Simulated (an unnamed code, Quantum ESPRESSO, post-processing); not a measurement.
# 1T-SiS2, layer by layer, part 7 of 7

Aim: screening, gap and ionisation potential of 1T-SiS2 against the number of layers.

Quantum ESPRESSO 7.5; plane-wave DFT, RPBE, GBRV ultrasoft pseudopotentials made under PBE; geometry by the unnamed code with PAW datasets.

So far. Step 14 (Bands along a path, 2 layers: no field): Along this path the valence top lies between Γ and M and the conduction bottom at M. Step 20 (Electrostatic potential, 3 layers): The slope in the vacuum is 0.100 eV/Å for an applied 0.10 V/Å, as it should be.

## 21. Bands along a path, 3 layers: no field

n3.f0.bands.in reads:

```
&control
  prefix = 'n3.f0.bands'
  outdir = './out'
  pseudo_dir = './pseudo'
  calculation = 'bands'
  tefield = .true.
  dipfield = .true.
/
&system
  ibrav = 0
  nat = 9
  ntyp = 2
  ecutwfc = 40
  ecutrho = 200
  input_dft = 'rpbe'
  occupations = 'smearing'
  smearing = 'fd'
  degauss = 0.004
  edir = 3
  emaxpos = 0.97
  eopreg = 0.04
  eamp = 0.0
  nbnd = 28
/
&electrons
  conv_thr = 1e-07
  mixing_beta = 0.4
  electron_maxstep = 120
  mixing_mode = 'local-TF'
/
ATOMIC_SPECIES
  S   32.0600  s_pbe_v1.4.uspp.F.UPF
  Si  28.0850  si_pbe_v1.uspp.F.UPF
CELL_PARAMETERS angstrom
  3.26947207977133 -0.00000000000000 0.00000000000000
  -1.63473603988567 2.83144587804592 -0.00000000000000
  0.00000000000000 -0.00000000000000 28.96656314600000
ATOMIC_POSITIONS crystal
  S   0.666666666667 0.333333333333 0.255333659972
  Si  -0.000000000000 -0.000000000000 0.301088355796
  S   0.333333333333 0.666666666667 0.346770447002
  S   0.666666666667 0.333333333333 0.454335280470
  Si  0.000000000000 0.000000000000 0.500006028480
  S   0.333333333333 0.666666666667 0.545676820956
  S   0.666666666667 0.333333333333 0.653223404258
  Si  0.000000000000 0.000000000000 0.698905643842
  S   0.333333333333 0.666666666667 0.744660359223
K_POINTS crystal_b
4
  0.0000000000 0.0000000000 0.0000000000 12
  0.5000000000 0.0000000000 0.0000000000 12
  0.3333333333 0.3333333333 0.0000000000 12
  0.0000000000 0.0000000000 0.0000000000 1
```

Run with:

```console
cp -r out/n3.f0.save out/n3.f0.bands.save
cp out/n3.f0.xml out/n3.f0.bands.xml
OMP_NUM_THREADS=1 mpirun -n 4 pw.x -nk 4 -in n3.f0.bands.in > n3.f0.bands.out
```

What it wrote:

```text
[banner, memory and clock lines left out]
Program PWSCF v.7.5 starts

          URL

     Presently no symmetry can be used with electric field

     IMPORTANT: XC functional enforced from input :
     Exchange-correlation= RPBE
                           (   1   4  44   4   0   0   0)
     Any further DFT definition will be discarded
     Please, verify this is what you really want

     Atomic positions and unit cell read from directory:
     ./out/n3.f0.bands.save/

     G-vector sticks info

     bravais-lattice index     =            0
     lattice parameter (alat)  =       6.1784  a.u.
     unit-cell volume          =    1809.5870 (a.u.)^3
     number of atoms/cell      =            9
     number of atomic types    =            2
     number of electrons       =        48.00
     number of Kohn-Sham states=           28
     kinetic-energy cutoff     =      40.0000  Ry
     charge density cutoff     =     200.0000  Ry
     Exchange-correlation= RPBE
                           (   1   4  44   4   0   0   0)

     celldm(1)=   6.178407  celldm(2)=   0.000000  celldm(3)=   0.000000
     celldm(4)=   0.000000  celldm(5)=   0.000000  celldm(6)=   0.000000

     crystal axes: (cart. coord. in units of alat)
               a(1) = (   1.000000  -0.000000   0.000000 )
               a(2) = (  -0.500000   0.866025  -0.000000 )
               a(3) = (   0.000000  -0.000000   8.859707 )

     reciprocal axes: (cart. coord. in units 2 pi/alat)
               b(1) = (  1.000000  0.577350  0.000000 )
               b(2) = (  0.000000  1.154701  0.000000 )
               b(3) = (  0.000000  0.000000  0.112871 )

     PseudoPot. # 1 for S  read from file:
     ./pseudo/s_pbe_v1.4.uspp.F.UPF
     Pseudo is Ultrasoft + core correction, Zval =  6.0
     Generated by new atomic code, or converted to UPF format
     Using radial grid of  907 points,  6 beta functions with:
                l(1) =   0
                l(2) =   0
                l(3) =   1
                l(4) =   1
                l(5) =   2
                l(6) =   2
     Q(r) pseudized with  8 coefficients,  rinner =    1.300   1.300   1.300
                                                       1.300   1.300

     PseudoPot. # 2 for Si read from file:
     ./pseudo/si_pbe_v1.uspp.F.UPF
     Pseudo is Ultrasoft + core correction, Zval =  4.0
     Generated by new atomic code, or converted to UPF format
     Using radial grid of  899 points,  6 beta functions with:
                l(1) =   0
                l(2) =   0
                l(3) =   1
                l(4) =   1
                l(5) =   2
                l(6) =   2
     Q(r) pseudized with  8 coefficients,  rinner =    0.900   0.900   0.900
                                                       0.900   0.900

     atomic species   valence    mass     pseudopotential
     S                 6.00    32.06000     S ( 1.00)
     Si                4.00    28.08500     Si( 1.00)

     No symmetry found

   Cartesian axes

     site n.     atom                  positions (alat units)
         1        S      tau(   1) = (   0.5000000   0.2886751   2.2621813  )
         2        Si     tau(   2) = (   0.0000000   0.0000000   2.6675545  )
         3        S      tau(   3) = (  -0.0000000   0.5773503   3.0722844  )
         4        S      tau(   4) = (   0.5000000   0.2886751   4.0252773  )
         5        Si     tau(   5) = (   0.0000000   0.0000000   4.4299067  )
         6        S      tau(   6) = (  -0.0000000   0.5773503   4.8345365  )
         7        S      tau(   7) = (   0.5000000   0.2886751   5.7873677  )
         8        Si     tau(   8) = (   0.0000000   0.0000000   6.1920989  )
         9        S      tau(   9) = (  -0.0000000   0.5773503   6.5974722  )

     number of k points=    37  Fermi-Dirac smearing, width (Ry)=  0.0040
                       cart. coord. in units 2pi/alat
        k(    1) = (   0.0000000   0.0000000   0.0000000), wk =   0.0540541
        k(    2) = (   0.0416667   0.0240563   0.0000000), wk =   0.0540541
        k(    3) = (   0.0833333   0.0481125   0.0000000), wk =   0.0540541
        k(    4) = (   0.1250000   0.0721688   0.0000000), wk =   0.0540541
        k(    5) = (   0.1666667   0.0962250   0.0000000), wk =   0.0540541
        k(    6) = (   0.2083333   0.1202813   0.0000000), wk =   0.0540541
        k(    7) = (   0.2500000   0.1443376   0.0000000), wk =   0.0540541
        k(    8) = (   0.2916667   0.1683938   0.0000000), wk =   0.0540541
        k(    9) = (   0.3333333   0.1924501   0.0000000), wk =   0.0540541
        k(   10) = (   0.3750000   0.2165064   0.0000000), wk =   0.0540541
        k(   11) = (   0.4166667   0.2405626   0.0000000), wk =   0.0540541
        k(   12) = (   0.4583333   0.2646189   0.0000000), wk =   0.0540541
        k(   13) = (   0.5000000   0.2886751   0.0000000), wk =   0.0540541
        k(   14) = (   0.4861111   0.3127314   0.0000000), wk =   0.0540541
        k(   15) = (   0.4722222   0.3367877   0.0000000), wk =   0.0540541
        k(   16) = (   0.4583333   0.3608439   0.0000000), wk =   0.0540541
        k(   17) = (   0.4444444   0.3849002   0.0000000), wk =   0.0540541
        k(   18) = (   0.4305556   0.4089564   0.0000000), wk =   0.0540541
        k(   19) = (   0.4166667   0.4330127   0.0000000), wk =   0.0540541
        k(   20) = (   0.4027778   0.4570690   0.0000000), wk =   0.0540541
        k(   21) = (   0.3888889   0.4811252   0.0000000), wk =   0.0540541
        k(   22) = (   0.3750000   0.5051815   0.0000000), wk =   0.0540541
        k(   23) = (   0.3611111   0.5292377   0.0000000), wk =   0.0540541
        k(   24) = (   0.3472222   0.5532940   0.0000000), wk =   0.0540541
        k(   25) = (   0.3333333   0.5773503   0.0000000), wk =   0.0540541
        k(   26) = (   0.3055556   0.5292377   0.0000000), wk =   0.0540541
        k(   27) = (   0.2777778   0.4811252   0.0000000), wk =   0.0540541
        k(   28) = (   0.2500000   0.4330127   0.0000000), wk =   0.0540541
        k(   29) = (   0.2222222   0.3849002   0.0000000), wk =   0.0540541
        k(   30) = (   0.1944444   0.3367877   0.0000000), wk =   0.0540541
        k(   31) = (   0.1666667   0.2886751   0.0000000), wk =   0.0540541
        k(   32) = (   0.1388889   0.2405626   0.0000000), wk =   0.0540541
        k(   33) = (   0.1111111   0.1924501   0.0000000), wk =   0.0540541
        k(   34) = (   0.0833333   0.1443376   0.0000000), wk =   0.0540541
        k(   35) = (   0.0555556   0.0962250   0.0000000), wk =   0.0540541
        k(   36) = (   0.0277778   0.0481125   0.0000000), wk =   0.0540541
        k(   37) = (   0.0000000   0.0000000   0.0000000), wk =   0.0540541

[...]
-6.4934  -4.6560  -4.5379  -4.4404  -1.8000  -1.7747  -1.7503  -1.6630
    -1.3709  -1.0762   0.0407   0.1775   0.2081   0.5533   0.6233   0.6741
     2.8126   2.8209   2.8665   6.3306

          k = 0.4722 0.3368 0.0000 (  7758 PWs)   bands (ev):

   -11.2626 -11.2240 -11.2057 -10.7000 -10.6728 -10.6680  -6.6138  -6.5456
    -6.4971  -4.6312  -4.5131  -4.4155  -1.9751  -1.9562  -1.9387  -1.6633
    -1.3809  -1.1222   0.0541   0.1944   0.2592   0.4923   0.5317   0.5500
     2.9882   3.0008   3.0303   6.4703

          k = 0.4583 0.3608 0.0000 (  7764 PWs)   bands (ev):

   -11.2327 -11.1945 -11.1766 -10.6774 -10.6503 -10.6457  -6.6118  -6.5483
    -6.5049  -4.5901  -4.4719  -4.3743  -2.2317  -2.2056  -2.1847  -1.6745
    -1.4176  -1.2124   0.0636   0.1877   0.2806   0.3763   0.4292   0.4436
     3.2459   3.2596   3.2767   6.6392

          k = 0.4444 0.3849 0.0000 (  7750 PWs)   bands (ev):

   -11.1914 -11.1538 -11.1366 -10.6475 -10.6207 -10.6164  -6.6122  -6.5554
    -6.5190  -4.5327  -4.4144  -4.3167  -2.5276  -2.4867  -2.4537  -1.7036
    -1.4927  -1.3557   0.0468   0.0844   0.2125   0.2444   0.3951   0.4522
     3.5445   3.5494   3.5720   6.7470

          k = 0.4306 0.4090 0.0000 (  7754 PWs)   bands (ev):

   -11.1394 -11.1026 -11.0862 -10.6123 -10.5860 -10.5820  -6.6180  -6.5698
    -6.5422  -4.4594  -4.3410  -4.2431  -2.8272  -2.7699  -2.7226  -1.7640
    -1.6178  -1.5536  -0.1011  -0.0217   0.1690   0.1885   0.3920   0.4925
     3.8177   3.8408   3.8809   6.8326

          k = 0.4167 0.4330 0.0000 (  7732 PWs)   bands (ev):

   -11.0775 -11.0419 -11.0265 -10.5747 -10.5490 -10.5456  -6.6327  -6.5944
    -6.5771  -4.3707  -4.2521  -4.1538  -3.1069  -3.0330  -2.9706  -1.8721
    -1.7983  -1.7971  -0.2649  -0.0926   0.1567   0.1664   0.3961   0.5275
     4.0182   4.0953   4.1710   6.9951

          k = 0.4028 0.4571 0.0000 (  7726 PWs)   bands (ev):

   -11.0069 -10.9726 -10.9586 -10.5383 -10.5135 -10.5108  -6.6596  -6.6315
    -6.6244  -4.2674  -4.1483  -4.0494  -3.3495  -3.2594  -3.1819  -2.0745
    -2.0340  -2.0270  -0.3702  -0.1263   0.1447   0.1716   0.3955   0.5516
     4.1291   4.2813   4.4173   7.2497

          k = 0.3889 0.4811 0.0000 (  7722 PWs)   bands (ev):

   -10.9290 -10.8965 -10.8841 -10.5083 -10.4844 -10.4828  -6.7018  -6.6807
    -6.6804  -4.1508  -4.0308  -3.9310  -3.5428  -3.4374  -3.3457  -2.3630
    -2.2870  -2.2496  -0.4112  -0.1207   0.1224   0.1986   0.3849   0.5627
     4.1614   4.3924   4.6055   7.2922

          k = 0.3750 0.5052 0.0000 (  7722 PWs)   bands (ev):

   -10.8456 -10.8152 -10.8049 -10.4907 -10.4679 -10.4672  -6.7604  -6.7377
    -6.7355  -4.0237  -3.9021  -3.8005  -3.6794  -3.5606  -3.4570  -2.6511
    -2.5587  -2.4946  -0.3981  -0.0846   0.0853   0.2394   0.3627   0.5591
     4.1451   4.4418   4.7320   7.2161

          k = 0.3611 0.5292 0.0000 (  7714 PWs)   bands (ev):

   -10.7589 -10.7310 -10.7232 -10.4929 -10.4708 -10.4707  -6.8214  -6.7937
    -6.7863  -3.8929  -3.7695  -3.7561  -3.6632  -3.6280  -3.5157  -2.9207
    -2.8215  -2.7450  -0.3451  -0.0352   0.0388   0.2705   0.3441   0.5391
     4.1106   4.4522   4.8033   7.2004

          k = 0.3472 0.5533 0.0000 (  7726 PWs)   bands (ev):

   -10.6715 -10.6471 -10.6420 -10.5227 -10.4996 -10.4994  -6.8676  -6.8366
    -6.8255  -3.7804  -3.7801  -3.6492  -3.6441  -3.5363  -3.5259  -3.1413
    -3.0439  -2.9669  -0.2639  -0.0676   0.0694   0.2319   0.3828   0.5011
     4.0804   4.4464   4.8335   7.2438

          k = 0.3333 0.5774 0.0000 (  7722 PWs)   bands (ev):

   -10.5875 -10.5874 -10.5770 -10.5769 -10.5468 -10.5467  -6.8854  -6.8534
    -6.8412  -3.7540  -3.7540  -3.6164  -3.6163  -3.4962  -3.4962  -3.2365
    -3.1441  -3.0727  -0.1634  -0.1634   0.1532   0.1533   0.4450   0.4451
     4.0684   4.4416   4.8398   7.3373

          k = 0.3056 0.5292 0.0000 (  7714 PWs)   bands (ev):

   -10.8237 -10.7942 -10.7851 -10.4433 -10.4205 -10.4199  -6.8009  -6.7716
    -6.7623  -4.0019  -3.8802  -3.7746  -3.5835  -3.4527  -3.3443  -2.9901
    -2.8895  -2.8078  -0.4074  -0.0715   0.0853   0.2608   0.3639   0.5691
     4.1219   4.4737   4.8390   7.0638

          k = 0.2778 0.4811 0.0000 (  7716 PWs)   bands (ev):

   -11.1836 -11.1468 -11.1305 -10.3653 -10.3322 -10.3212  -6.5426  -6.5174
    -6.5125  -4.2123  -4.1058  -4.0153  -3.3139  -3.2061  -3.1302  -2.5680
    -2.4642  -2.3776  -0.6603  -0.3137   0.0581   0.3418   0.5431   0.6596
     4.2725   4.5742   4.8676   6.8172

          k = 0.2500 0.4330 0.0000 (  7714 PWs)   bands (ev):

   -11.6152 -11.5731 -11.5516 -10.3697 -10.3201 -10.2927  -6.1370  -6.1140
    -6.1113  -4.2423  -4.1528  -4.0784  -3.0015  -2.9437  -2.9386  -2.0924
    -1.9874  -1.8968  -0.8266  -0.5173  -0.1482   0.5913   0.6933   0.6974
     4.4809   4.7167   4.9249   6.6961

          k = 0.2222 0.3849 0.0000 (  7740 PWs)   bands (ev):

   -12.0693 -12.0238 -11.9991 -10.4578 -10.3906 -10.3457  -5.6296  -5.6047
    -5.6003  -4.0711  -3.9985  -3.9395  -2.8540  -2.7409  -2.7044  -1.5927
    -1.4860  -1.3887  -0.8038  -0.5869  -0.2777   0.6529   0.7953   0.8121
     4.6946   4.8567   4.9821   6.7268

          k = 0.1944 0.3368 0.0000 (  7736 PWs)   bands (ev):

   -12.5113 -12.4638 -12.4372 -10.6126 -10.5296 -10.4687  -5.0857  -5.0452
    -5.0273  -3.7126  -3.6549  -3.6068  -2.8558  -2.6335  -2.4791  -1.0967
    -0.9845  -0.8736  -0.5699  -0.4568  -0.2564   0.5669   0.8286   0.9691
     4.8720   4.9642   5.0204   6.8763

          k = 0.1667 0.2887 0.0000 (  7726 PWs)   bands (ev):

   -12.9193 -12.8705 -12.8426 -10.8058 -10.7102 -10.6365  -4.6275  -4.5273
    -4.4593  -3.1979  -3.1543  -3.1077  -2.7757  -2.5293  -2.3052  -0.6478
    -0.5134  -0.3764  -0.2055  -0.1578  -0.0628   0.4700   0.8094   1.0606
     5.0077   5.0451   5.0525   6.9637

          k = 0.1389 0.2406 0.0000 (  7724 PWs)   bands (ev):

   -13.2791 -13.2296 -13.2010 -11.0094 -10.9044 -10.8210  -4.4140  -4.1956
    -4.0127  -2.5636  -2.5426  -2.4775  -2.3925  -2.2324  -2.0454  -0.3310
    -0.1112   0.0739   0.1930   0.2148   0.2423   0.4523   0.7725   1.0931
     5.1051   5.1370   5.1454   6.9095

          k = 0.1111 0.1925 0.0000 (  7690 PWs)   bands (ev):

   -13.5821 -13.5320 -13.5030 -11.2006 -11.0888 -10.9984  -4.4251  -4.1034
    -3.7895  -1.8454  -1.8363  -1.7547  -1.7277  -1.6614  -1.5591  -0.2392
     0.1621   0.4463   0.5464   0.5693   0.5710   0.6150   0.7826   1.0864
     5.2276   5.2790   5.3130   6.7598

          k = 0.0833 0.1443 0.0000 (  7711 PWs)   bands (ev):

   -13.8223 -13.7719 -13.7427 -11.3630 -11.2465 -11.1513  -4.5192  -4.1398
    -3.7416  -1.1036  -1.0489  -0.9837  -0.9649  -0.9355  -0.8850  -0.2528
     0.2580   0.7128   0.8122   0.8360   0.8403   0.8635   0.8977   1.0685
     5.4197   5.4756   5.5196   6.5824

          k = 0.0556 0.0962 0.0000 (  7727 PWs)   bands (ev):

   -13.9962 -13.9456 -13.9162 -11.4857 -11.3661 -11.2679  -4.6157  -4.2064
    -3.7634  -0.6069  -0.2820  -0.2256  -0.2048  -0.1831  -0.1599  -0.0558
     0.2710   0.8517   0.9736   0.9936   1.0016   1.0351   1.0418   1.0730
     5.6311   5.6458   5.6478   6.4192

          k = 0.0278 0.0481 0.0000 (  7777 PWs)   bands (ev):

   -14.1014 -14.0507 -14.0212 -11.5618 -11.4405 -11.3405  -4.6820  -4.2582
    -3.7934  -0.5504   0.1279   0.4260   0.4463   0.4695   0.4721   0.4865
     0.5081   0.8848   1.0127   1.0299   1.0359   1.0644   1.0721   1.0722
     5.4726   5.6045   5.7216   6.1572

          k = 0.0000 0.0000 0.0000 (  7755 PWs)   bands (ev):

   -14.1366 -14.0858 -14.0563 -11.5876 -11.4657 -11.3651  -4.7053  -4.2770
    -3.8057  -0.5547   0.1505   0.8148   0.8148   0.8455   0.8455   0.8657
     0.8657   0.8890   0.9145   0.9145   0.9378   0.9378   0.9393   0.9393
     5.3142   5.4934   5.6800   5.9697

     XML data file, pseudopotentials, collected wavefunctions

Note: The following floating-point exceptions are signalling: IEEE_UNDERFLOW_FLAG
Note: The following floating-point exceptions are signalling: IEEE_UNDERFLOW_FLAG
Note: The following floating-point exceptions are signalling: IEEE_UNDERFLOW_FLAG
Note: The following floating-point exceptions are signalling: IEEE_UNDERFLOW_FLAG
[key lines of the parts left out:]
Dipole field          0.0000 Ry au,
```

This step gave:

| Property | Result |
| --- | --- |
| dipole along the normal | 0 e·Å |
| valence top, on the run's zero | 1.317 eV |
| conduction bottom, on the run's zero | 2.750 eV |
| gap by band count | 1.433 eV |

Band numbers count within the set of bands kept for display. The electronic bands at the labelled points (eV, zero at the highest filled level of the SCF mesh; v1 is the highest filled band, c1 the lowest empty one):

```tsv
point	v4	v3	v2	v1	c1	c2	c3	c4
Γ	-0.37	-0.37	-0.37	-0.37	4.01	4.19	4.37	4.66
M	-1.12	-0.73	-0.65	-0.59	1.44	1.45	1.50	4.97
K	-1.15	-1.15	-0.86	-0.86	2.76	3.13	3.53	6.03
Γ	-0.37	-0.37	-0.37	-0.37	4.01	4.19	4.37	4.66
```

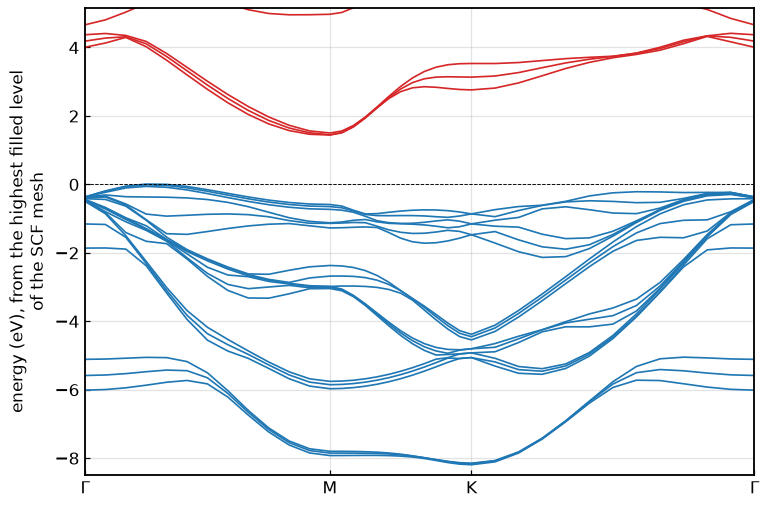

Electronic bands along the path; lines of filled and empty bands in two colours.

Along this path the valence top lies between Γ and M and the conduction bottom at M.

## 22. Polarisability from the dipole between 0 and 0.1 V/A, 3 layers

Numbers from this step:

- polarisability a cell: 10.16 Å³
- sheet polarisability 4πα/A: 13.79 Å

Change of the potential energy, second field less first against z:

```tsv
z (Å)	change of the potential energy, second field less first (eV)
0	-0.378
2	-0.558
4	-0.358
6	-0.172
8	-0.123
10	-0.108
12	-0.0367
14	-0.00629
16	0.0101
18	0.0894
20	0.112
22	0.131
24	0.265
26	0.463
28	0.663
```

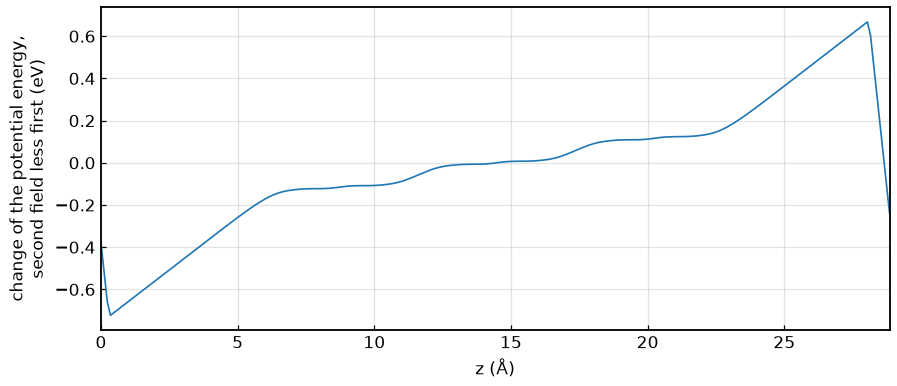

Change of the potential energy, second field less first, plotted against z.

## 23. The series side by side

All levels:

```tsv
level	sheet polarisability (Å)	gap without a field (eV)	vacuum over the valence top of the mesh (eV)
1 layer	4.566	1.469	6.418
2 layers	9.186	1.436	6.325
3 layers	13.79	1.433	6.32
```

## 24. Worked from the printed numbers

From 2 to 3 layers, over the growth of the distance between the outermost mean planes: (13.793 − 9.186) Å / 5.754 Å = 0.801 = 1 − 1/ε, so ε = 5.0.

## 25. Outcome

```yaml
4pi_alpha_a_of_1_layer: 4.57 Å
gap_along_the_path_1_layer: 1.47 eV
kohn_sham_ionisation_potential_1_layer: 6.41 eV
4pi_alpha_a_of_2_layers: 9.19 Å
gap_along_the_path_2_layers: 1.44 eV
kohn_sham_ionisation_potential_2_layers: 6.31 eV
4pi_alpha_a_of_3_layers: 13.79 Å
gap_along_the_path_3_layers: 1.43 eV
kohn_sham_ionisation_potential_3_layers: 6.31 eV
```

In words: The sheet polarisability 4πα/A grows as 4.57, 9.19 and 13.79 Å for 1, 2 and 3 layers (RPBE, GBRV ultrasoft (made under PBE)). The last layer adds 5.75 Å between the outermost mean planes and 4.61 Å of 4πα/A; 1 − 1/ε = 0.801 gives ε = 5.0 along the normal for the stacked crystal at this spacing. The gap runs 1.47, 1.44 and 1.43 eV, so the layers couple weakly at the band edges. The single layer was relaxed under plain PBE (a = 3.300 Å), the stacks with a dispersion correction (a = 3.270 Å for two layers), so the first step mixes stacking with a strain of -0.9 %. The nearest atoms of neighbouring layers lie 3.64 Å apart. With 1 − 1/ε so near one, ε is touchy: 0.1 Å more spacing would give ε = 4.7. One stacking was chosen. The ions are clamped in the field. Semilocal gaps are too small and shrink less with thickness than quasiparticle gaps, which also feel the screening by neighbours.

[Logs are printed without paths, hosts, clocks, repeated set-up lines and the standing remarks that a program may print on its own settings, such as how far it seeks lower states.]

[Hosts, paths, dates, database ids (printed as entryN), source tags and the programs' standing remarks are cut or masked in the printed files.]

[Maps of the electrostatic potential energy from the unnamed code leave out the sawtooth potential of an applied field or a dipole correction, so their vacuum need not be flat; planar profiles and work functions include it.]
